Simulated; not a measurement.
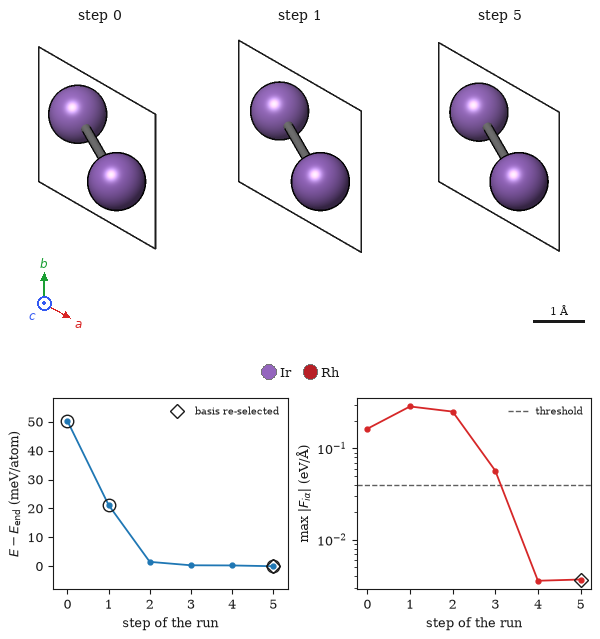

Frames of a relaxation of solid Ir$_{2}$Rh$_{3}$ (a generated structure, set up in P-6m2) (coarse preliminary run), marked on the history of the run. A ball-and-stick model of the cell of the calculation, seen along the c axis.

These are results of DFT PBE, scalar-relativistic, plane waves, PAW, not measurements. Set-up: plane-wave cutoff 420 eV; k-point mesh 6 × 6 × 1; occupations gaussian; smearing width 0.1 eV; no spin polarisation; cell and atoms relaxed; force threshold 0.04 eV/Å; at most 70 steps.

**Describe the path.**

Over 4 accepted moves (5 points after the start) the energy falls by 50.3 meV per atom. The largest force component goes from 0.16 to 0.0037 eV/Å. The pressure goes from 11.87 to 0.00 GPa. The SCF was repeated once at an unchanged geometry on a basis and grid sized afresh for the cell, which shifted the energy by 0.3 meV per atom at most. The largest moves relative to the cell, 0.015 Å, are those of Rh atoms. Largest moves by element: Rh 0.015 Å, Ir 0.009 Å. Cell: a = b 2.667 → 2.751 Å (+3.2 %), c 22.441 → 21.851 Å (−2.6 %). Volume +3.6 %. Near-neighbour distances that change, for instance: Rh–Rh 2.667 → 2.751 Å, Ir–Ir 2.667 → 2.751 Å, Ir–Rh 2.722 → 2.689 Å, Rh–Rh 2.722 → 2.704 Å. The space group stays P-6m2 (No. 187). Cost: 16 s on 4 threads of AMD EPYC 7R43 64-Core Processor (Zen 3) (shared host), peak memory 0.67 GiB. Energy changes below include the shifts from bases selected anew. From step 0 to 1: Ir atoms move most (0.03 Å), volume +7.7 %, energy −29.1 meV per atom. From step 1 to 5: Ir atoms move most (0.02 Å), volume −3.8 %, energy −21.2 meV per atom.

| step | E − E(0), meV/atom | largest force component, eV/Å | pressure, GPa | volume, Å³/atom | note |
| --- | --- | --- | --- | --- | --- |
| 0 | 0.00 | 0.1635 | 11.87 | 13.825 |  |
| 1 | -29.09 | 0.2867 | -10.17 | 14.887 |  |
| 2 | -48.75 | 0.2520 | -0.73 | 14.367 |  |
| 3 | -49.94 | 0.0570 | -0.08 | 14.329 |  |
| 4 | -50.00 | 0.0036 | 0.00 | 14.324 |  |
| 5 | -50.27 | 0.0037 | 0.00 | 14.324 | same geometry, new basis |

Limits of the set-up: the k-point mesh may be coarse for a cell with partly filled bands.
